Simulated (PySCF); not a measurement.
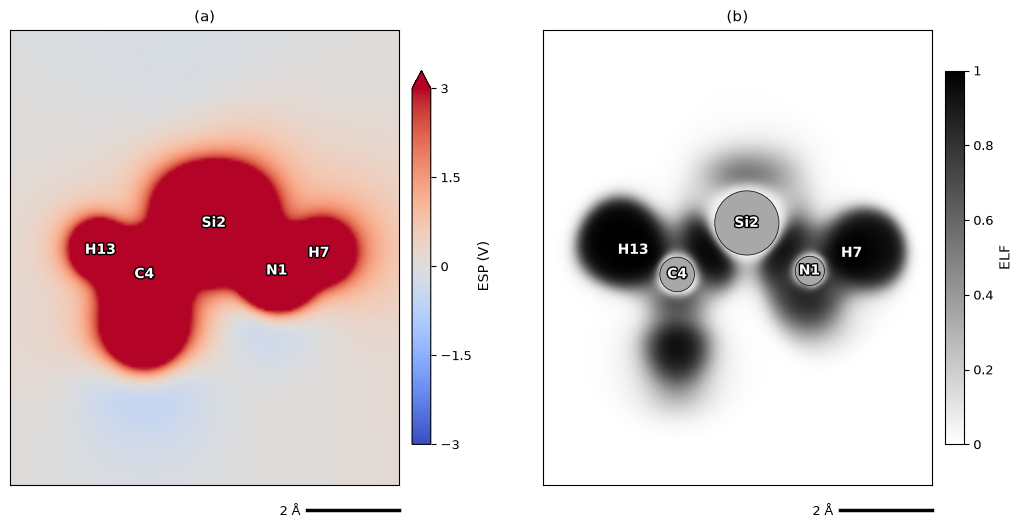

The picture shows: C3H11NSi2. (a) electrostatic potential; (b) ELF on the plane of atoms Si2, C4 and H13. Grey discs cover the atomic cores in the ELF map.

Geometry: GFN2-xTB.

Level of theory: PBE0/pcSseg-1, SCF density, gas phase, non-relativistic (PySCF 2.14.0).

```xyz
17

N    -0.5277    1.3682   -1.1866
Si   -0.6252    0.7311    0.4177
Si   -2.4959   -0.6148    0.4657
C     0.9648   -0.2491    0.6943
C     1.5191   -1.1147   -0.4006
C     2.2564    0.1126    0.0202
H    -1.3484    1.7832   -1.5958
H     0.2867    1.8927   -1.4644
H    -0.6121    1.7927    1.4555
H    -3.5689   -0.1447   -0.4194
H    -2.2421   -2.0069    0.0841
H    -3.0883   -0.6607    1.8062
H     1.0750   -0.6520    1.6957
H     1.9328   -2.0792   -0.1433
H     1.0203   -1.0987   -1.3581
H     2.2692    0.9547   -0.6552
H     3.1773   -0.0021    0.5741
```

Read the bonding off the picture.

Answer.
- The plane passes through N, Si, C and H nuclei.
- Si–N (1.73 Å): the ELF peaks at about 0.90 between the atoms; a polar covalent bond.
- C–Si (1.89 Å): the ELF peaks at about 0.95 between the atoms: a shared electron pair.
- N–H (1.01 Å): the ELF climbs to about 1 towards the hydrogen, as it does in any bond to H; a covalent bond by its length.
- C–H (1.09 Å): the ELF climbs to about 1 towards the hydrogen (an ordinary covalent bond to hydrogen).
- Outside the dense part of the molecule the potential is most negative (−0.5 V) near C6, which lies off the plane.

Time and hardware: the PBE0/pcSseg-1 NMR shielding run behind this (17 atoms in its input) took 54 s on one thread of Intel Xeon Platinum 8375C, with a peak memory of 0.78 GiB. The host was shared with other jobs, which can slow a run.
